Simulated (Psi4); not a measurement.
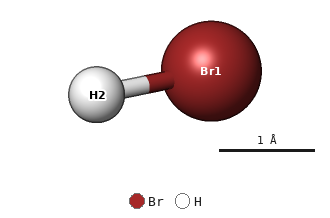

Fig. 1: The input geometry (ball-and-stick view, seen at a tilt; atoms are numbered from 1 in the order of the input).

## Frequency calculation of HBr (part 1 of 4)

- system: HBr
- method: CAM-B3LYP/pcseg-1, RKS (Psi4 1.11)

The geometry was optimised with CAM-B3LYP/pcseg-1.

Input (run.py)
```python
import psi4

psi4.set_memory(1600000000)
psi4.set_num_threads(1)
psi4.set_output_file('output.dat', False)

geom = psi4.geometry("""
0 1
Br    -0.634239     0.209979    -0.316630
H      0.594203    -0.206143     0.274261
symmetry c1
""")

psi4.set_options({
    'basis': 'pcseg-1',
    'reference': 'rks',
    't': 298.15,
    'rotational_symmetry_number': 1,
    'df_basis_scf': 'def2-universal-jkfit',
})

energy_value, wavefunction = psi4.frequency("CAM-B3LYP", molecule=geom, return_wfn=True)
print('E =', round(energy_value, 9))
print('wavenumbers / cm^-1:', wavefunction.frequencies().np.round(1))
```

Run on 1 thread of Intel Xeon @ 2.50GHz (Skylake/Cascade Lake), 12 GiB of memory available, shared host.

Run as:
```bash
python run.py
```

What the program printed
```
Psi4 1.11 release

         ----------------------------------------------------------
                                   FINDIF
         ----------------------------------------------------------

  Using finite-differences of gradients to determine vibrational frequencies and
  normal modes. Resulting frequencies are only valid at stationary points.
    Generating geometries for use with 3-point formula.
    Displacement size will be 5.00e-03.
    Number of atoms is 2.
    Number of irreps is 1.
    Number of SALCs is 3.
    Translations projected? 1. Rotations projected? 0.
    Index of SALCs per irrep:
      1 :  0  1  2
    Number of SALCs per irrep:
      Irrep 1: 3
    Number of geometries (including reference) is 7.
    Number of displacements per irrep:
      Irrep 1: 6
 7 displacements needed ...

  //>>>>>>>>>>>>>>>>>>>>>>>>>>>>>>>>>>>//
  //    FiniteDifference Computations  //
  //<<<<<<<<<<<<<<<<<<<<<<<<<<<<<<<<<<<//

    -----------------------------------------------------------------------
                               Psi4 1.11 release

    h
    h
    h

    -----------------------------------------------------------------------

    Memory:     1.5 GiB
    Threads:    1
                ecpint, einsums, f̶o̶r̶t̶e̶, gauxc, gcp, g̶d̶m̶a̶, geometric, g̶p̶u̶_̶d̶f̶c̶c̶,
                i̶n̶t̶e̶g̶r̶a̶t̶o̶r̶x̶x̶, i̶p̶i̶, libefp, m̶d̶i̶, m̶p̶2̶d̶, m̶r̶c̶c̶, ooo,
                o̶p̶e̶n̶f̶e̶r̶m̶i̶o̶n̶p̶s̶i̶4̶, pcmsolver, p̶s̶i̶4̶f̶o̶c̶k̶c̶i̶, p̶s̶i̶x̶a̶s̶,
                p̶y̶e̶i̶n̶s̶u̶m̶s̶, r̶e̶s̶p̶, s̶i̶m̶i̶n̶t̶, s̶n̶s̶m̶p̶2̶,
                v̶2̶r̶d̶m̶_̶c̶a̶s̶s̶c̶f̶

gradient() will perform analytic gradient computation.

   => Loading Basis Set <=

    Name: PCSEG-1
    Role: ORBITAL
    Keyword: BASIS

         ---------------------------------------------------------
                                   SCF
                              RKS Reference
                        1 Threads,   1525 MiB Core
         ---------------------------------------------------------

  ==> Geometry <==

    Molecular point group: c1
    Full point group: C_inf_v

    Geometry (in Bohr), charge = 0, multiplicity = 1:

       Center              X                  Y                   Z               Mass
    ------------   -----------------  -----------------  -----------------  -----------------
         BR           0.000000000000     0.000000000000    -0.033961790002    78.918337600000
         H            0.000000000000     0.000000000000     2.659398132749     1.007825032230

  Running in c1 symmetry.

  Rotational constants: A = ************  B =      8.33933  C =      8.33933 [cm^-1]
  Rotational constants: A = ************  B = 250006.92570  C = 250006.92570 [MHz]
  Nuclear repulsion =   12.994921215078556

  Charge       = 0
  Multiplicity = 1
  Electrons    = 36
  Nalpha       = 18
  Nbeta        = 18

  ==> Algorithm <==

  SCF Algorithm Type is DF.
  DIIS enabled.
  MOM disabled.
  Fractional occupation disabled.
  Guess Type is SAD.
  Energy threshold   = 1.00e-08
  Density threshold  = 1.00e-08
  Integral threshold = 1.00e-12

  ==> Primary Basis <==

  Basis Set: PCSEG-1
    Blend: PCSEG-1
    Number of shells: 14
    Number of basis functions: 32
    Number of Cartesian functions: 34
    Spherical Harmonics?: true
    Max angular momentum: 2

  ==> DFT Potential <==

   => LibXC <=

    Version 7.1.2

   => Composite Functional: CAM-B3LYP <=

    CAM-B3LYP Hyb-GGA Exchange-Correlation Functional

    Deriv               =              1
    GGA                 =           TRUE
    Meta                =          FALSE

    Exchange Hybrid     =           TRUE
    MP2 Hybrid          =          FALSE

   => Exchange Functionals <=

    0.3500         Becke 88 [omega = 0.3300]
    0.4600   Short-range recipe for B88 functional - erf [omega = 0.3300]

   => Exact (HF) Exchange <=

    0.4600            HF,LR [omega = 0.3300]
    0.1900               HF

   => Correlation Functionals <=

    0.1900   Vosko, Wilk & Nusair (VWN5)
    0.8100   Lee, Yang & Parr

   => LibXC Density Thresholds  <==

    XC_HYB_GGA_XC_CAM_B3LYP:  1.00E-14

   => Molecular Quadrature <=

    Radial Scheme          =       TREUTLER
    Pruning Scheme         =           NONE
    Nuclear Scheme         =       TREUTLER

    Blocking Scheme        =         OCTREE
    BS radius alpha        =              1
    Pruning alpha          =              1
    Radial Points          =             75
    Spherical Points       =            302
    Total Points           =          42222
    Total Blocks           =            375
    Max Points             =            256
    Max Functions          =             32
    Weights Tolerance      =       1.00E-15

   => Loading Basis Set <=

    Name: DEF2-UNIVERSAL-JKFIT
    Role: JKFIT
    Keyword: DF_BASIS_SCF

  ==> Integral Setup <==

  DFHelper Memory: AOs need 0.007 GiB; user supplied 1.083 GiB.
  SCF_SUBTYPE=INCORE selected. In-core MEM_DF algorithm will be used.
  Using in-core AOs.

  ==> MemDFJK: Density-Fitted J/K Matrices <==

    J tasked:                   Yes
    K tasked:                   Yes
    wK tasked:                  Yes
    Omega:                3.300E-01
    Memory [MiB]:              1109
    Algorithm:                 Core
    Schwarz Cutoff:           1E-12
    Mask sparsity (%):       0.0000
    Fitting Condition:        1E-10

   => Auxiliary Basis Set <=

  Basis Set: DEF2-UNIVERSAL-JKFIT
    Blend: DEF2-UNIVERSAL-JKFIT
    Number of shells: 66
    Number of basis functions: 284
    Number of Cartesian functions: 391
    Spherical Harmonics?: true
    Max angular momentum: 5

  Cached 100.0% of DFT collocation blocks in 0.034 [GiB].

  Minimum eigenvalue in the overlap matrix is 5.0144894958E-02.
  Reciprocal condition number of the overlap matrix is 1.6393702653E-02.
    Using symmetric orthogonalization.

  ==> Pre-Iterations <==

  SCF Guess: Superposition of Atomic Densities via on-the-fly atomic UHF (no occupation information).

   -------------------------
    Irrep   Nso     Nmo
   -------------------------
     A         32      32
   -------------------------
    Total      32      32
   -------------------------

  ==> Iterations <==

                           Total Energy        Delta E     RMS |[F,P]|

   @DF-RKS iter SAD: -2573.11355915703189   -2.57311e+03   0.00000e+00
   @DF-RKS iter   1: -2574.45912633960324   -1.34557e+00   1.76972e-02 ADIIS/DIIS
   @DF-RKS iter   2: -2574.54139291411320   -8.22666e-02   1.02199e-02 ADIIS/DIIS
   @DF-RKS iter   3: -2574.58818525162815   -4.67923e-02   7.85064e-04 ADIIS/DIIS
   @DF-RKS iter   4: -2574.58859851084071   -4.13259e-04   1.19359e-04 ADIIS/DIIS
   @DF-RKS iter   5: -2574.58860917567381   -1.06648e-05   1.47025e-05 DIIS
   @DF-RKS iter   6: -2574.58860932981770   -1.54144e-07   1.22112e-06 DIIS
   @DF-RKS iter   7: -2574.58860933163942   -1.82172e-09   1.06835e-07 DIIS
   @DF-RKS iter   8: -2574.58860933165306   -1.36424e-11   9.50898e-09 DIIS
  Energy and wave function converged.

  ==> Post-Iterations <==

   Electrons on quadrature grid:
      Ntotal   =   35.9999984959 ; deviation = -1.504e-06

    Orbital Energies [Eh]
    ---------------------

    Doubly Occupied:

       1A   -482.807749     2A    -62.495950     3A    -56.351634
       4A    -56.348070     5A    -56.348070     6A     -8.752625
       7A     -6.611554     8A     -6.597843     9A     -6.597843
      10A     -2.730308    11A     -2.725935    12A     -2.725935
      13A     -2.715145    14A     -2.715145    15A     -0.871927
      16A     -0.506351    17A     -0.366075    18A     -0.366075

    Virtual:

      19A      0.037291    20A      0.292895    21A      0.468957
      22A      0.488125    23A      0.488125    24A      0.527131
      25A      0.527131    26A      0.676749    27A      0.676749
      28A      0.715160    29A      0.937002    30A      1.955064
      31A      1.955064    32A      2.368741

    Final Occupation by Irrep:
              A
    DOCC [    18 ]
    NA   [    18 ]
    NB   [    18 ]

  @DF-RKS Final Energy: -2574.58860933165306

   => Energetics <=

    Nuclear Repulsion Energy =             12.9949212150785556
    One-Electron Energy =               -3608.3907675576383554
    Two-Electron Energy =                1092.5688054253510018
    DFT Exchange-Correlation Energy =     -71.7615684144445254
    Empirical Dispersion Energy =           0.0000000000000000
    VV10 Nonlocal Energy =                  0.0000000000000000
    Total Energy =                      -2574.5886093316530605

Computation Completed

Properties will be evaluated at   0.000000,   0.000000,   0.000000 [a0]

Properties computed using the SCF density matrix

 Multipole Moments:

 ------------------------------------------------------------------------------------
     Multipole            Electronic (a.u.)      Nuclear  (a.u.)        Total (a.u.)
 ------------------------------------------------------------------------------------

 L = 1.  Multiply by 2.5417464519 to convert [e a0] to [Debye]
 Dipole X            :         -0.0000000            0.0000000           -0.0000000
 Dipole Y            :          0.0000000            0.0000000            0.0000000
 Dipole Z            :         -1.0471167            1.4707355            0.4236188
 Magnitude           :                                                    0.4236188

 ------------------------------------------------------------------------------------

	total time  =          3 seconds =       0.05 minutes

         ------------------------------------------------------------
                                   SCF GRAD
         ------------------------------------------------------------

  ==> Geometry <==

    Molecular point group: c1
    Full point group: C_inf_v

    Geometry (in Bohr), charge = 0, multiplicity = 1:

       Center              X                  Y                   Z               Mass
    ------------   -----------------  -----------------  -----------------  -----------------
         BR           0.000000000000     0.000000000000    -0.033961790002    78.918337600000
         H            0.000000000000     0.000000000000     2.659398132749     1.007825032230

  Nuclear repulsion =   12.994921215078556

  ==> Basis Set <==

  Basis Set: PCSEG-1
    Blend: PCSEG-1
    Number of shells: 14
    Number of basis functions: 32
    Number of Cartesian functions: 34
    Spherical Harmonics?: true
    Max angular momentum: 2

  ==> DFJKGrad: Density-Fitted SCF Gradients <==

    Gradient:                    1
    J tasked:                  Yes
    K tasked:                  Yes
    wK tasked:                 Yes
    Omega:               3.300E-01
    Integrals threads:           1
    Memory [MiB]:             1144
    Schwarz Cutoff:          1E-12
    Fitting Condition:       1E-10

   => Auxiliary Basis Set <=

  Basis Set: DEF2-UNIVERSAL-JKFIT
    Blend: DEF2-UNIVERSAL-JKFIT
    Number of shells: 66
    Number of basis functions: 284
    Number of Cartesian functions: 391
    Spherical Harmonics?: true
    Max angular momentum: 5

   => Molecular Quadrature <=

    Radial Scheme          =       TREUTLER
    Pruning Scheme         =           NONE
    Nuclear Scheme         =       TREUTLER

    Blocking Scheme        =         OCTREE
    BS radius alpha        =              1
    Pruning alpha          =              1
    Radial Points          =             75
    Spherical Points       =            302
    Total Points           =          42222
    Total Blocks           =            375
    Max Points             =            256
    Max Functions          =             32
    Weights Tolerance      =       1.00E-15

  -Total Gradient:
     Atom            X                  Y                   Z
    ------   -----------------  -----------------  -----------------
       1       -0.000000000001    -0.000000000001     0.000077170606
       2       -0.000000000000    -0.000000000000    -0.000070756052

	total time  =          1 seconds =       0.02 minutes

    Psi4 run time: 0:00:03.35

    -----------------------------------------------------------------------
                               Psi4 1.11 release

    h
    h
    h

    -----------------------------------------------------------------------

    Memory:     1.5 GiB
    Threads:    1
                ecpint, einsums, f̶o̶r̶t̶e̶, gauxc, gcp, g̶d̶m̶a̶, geometric, g̶p̶u̶_̶d̶f̶c̶c̶,
                i̶n̶t̶e̶g̶r̶a̶t̶o̶r̶x̶x̶, i̶p̶i̶, libefp, m̶d̶i̶, m̶p̶2̶d̶, m̶r̶c̶c̶, ooo,
                o̶p̶e̶n̶f̶e̶r̶m̶i̶o̶n̶p̶s̶i̶4̶, pcmsolver, p̶s̶i̶4̶f̶o̶c̶k̶c̶i̶, p̶s̶i̶x̶a̶s̶,
                p̶y̶e̶i̶n̶s̶u̶m̶s̶, r̶e̶s̶p̶, s̶i̶m̶i̶n̶t̶, s̶n̶s̶m̶p̶2̶,
                v̶2̶r̶d̶m̶_̶c̶a̶s̶s̶c̶f̶

gradient() will perform analytic gradient computation.

  ==> Geometry <==

    Molecular point group: c1
    Full point group: C_inf_v

    Geometry (in Bohr), charge = 0, multiplicity = 1:

       Center              X                  Y                   Z               Mass
    ------------   -----------------  -----------------  -----------------  -----------------
         BR          -0.000063201754     0.000000000000    -0.033961790002    78.918337600000
         H            0.004949050858     0.000000000000     2.659398132749     1.007825032230

  Running in c1 symmetry.

  Rotational constants: A = ************  B =      8.33930  C =      8.33930 [cm^-1]
  Rotational constants: A = ************  B = 250006.05988  C = 250006.05988 [MHz]
  Nuclear repulsion =   12.994898713155170

  Charge       = 0
  Multiplicity = 1
  Electrons    = 36
  Nalpha       = 18
  Nbeta        = 18

   => Molecular Quadrature <=

    Radial Scheme          =       TREUTLER
    Pruning Scheme         =           NONE
    Nuclear Scheme         =       TREUTLER

    Blocking Scheme        =         OCTREE
    BS radius alpha        =              1
    Pruning alpha          =              1
    Radial Points          =             75
    Spherical Points       =            302
    Total Points           =          42222
    Total Blocks           =            386
    Max Points             =            256
    Max Functions          =             32
    Weights Tolerance      =       1.00E-15

   => Auxiliary Basis Set <=

  Basis Set: DEF2-UNIVERSAL-JKFIT
    Blend: DEF2-UNIVERSAL-JKFIT
    Number of shells: 66
    Number of basis functions: 284
    Number of Cartesian functions: 391
    Spherical Harmonics?: true
    Max angular momentum: 5

  Cached 100.0% of DFT collocation blocks in 0.034 [GiB].

  Minimum eigenvalue in the overlap matrix is 5.0145046791E-02.
  Reciprocal condition number of the overlap matrix is 1.6393763900E-02.
    Using symmetric orthogonalization.

  ==> Iterations <==

                           Total Energy        Delta E     RMS |[F,P]|

   @DF-RKS iter SAD: -2573.11355759895923   -2.57311e+03   0.00000e+00
   @DF-RKS iter   1: -2574.45912613752989   -1.34557e+00   1.76972e-02 ADIIS/DIIS
   @DF-RKS iter   2: -2574.54139269515463   -8.22666e-02   1.02199e-02 ADIIS/DIIS
   @DF-RKS iter   3: -2574.58818524910339   -4.67926e-02   7.85066e-04 ADIIS/DIIS
   @DF-RKS iter   4: -2574.58859851135685   -4.13262e-04   1.19359e-04 ADIIS/DIIS
   @DF-RKS iter   5: -2574.58860917626862   -1.06649e-05   1.47026e-05 DIIS
   @DF-RKS iter   6: -2574.58860933041251   -1.54144e-07   1.22113e-06 DIIS
   @DF-RKS iter   7: -2574.58860933223605   -1.82354e-09   1.06835e-07 DIIS
   @DF-RKS iter   8: -2574.58860933224878   -1.27329e-11   9.50909e-09 DIIS
  Energy and wave function converged.

  ==> Post-Iterations <==

   Electrons on quadrature grid:
      Ntotal   =   35.9999984959 ; deviation = -1.504e-06

    Final Occupation by Irrep:
              A
    DOCC [    18 ]
    NA   [    18 ]
    NB   [    18 ]

  @DF-RKS Final Energy: -2574.58860933224878

   => Energetics <=

    Nuclear Repulsion Energy =             12.9948987131551696
    One-Electron Energy =               -3608.3907233519116744
    Two-Electron Energy =                1092.5687831605446263
    DFT Exchange-Correlation Energy =     -71.7615678540367412
    Empirical Dispersion Energy =           0.0000000000000000
    VV10 Nonlocal Energy =                  0.0000000000000000
    Total Energy =                      -2574.5886093322487795

Computation Completed

Properties will be evaluated at   0.000000,   0.000000,   0.000000 [a0]

Properties computed using the SCF density matrix

 Multipole Moments:

 ------------------------------------------------------------------------------------
     Multipole            Electronic (a.u.)      Nuclear  (a.u.)        Total (a.u.)
 ------------------------------------------------------------------------------------

 L = 1.  Multiply by 2.5417464519 to convert [e a0] to [Debye]
 Dipole X            :         -0.0019486            0.0027370            0.0007883
 Dipole Y            :         -0.0000000            0.0000000           -0.0000000
 Dipole Z            :         -1.0471169            1.4707355            0.4236185
 Magnitude           :                                                    0.4236193
```

Timing: the Psi4 run behind this (2 atoms in its input) took 20 s on one thread of Intel Xeon Platinum 8259CL (Skylake/Cascade Lake). The machine was shared, so the time is rough.
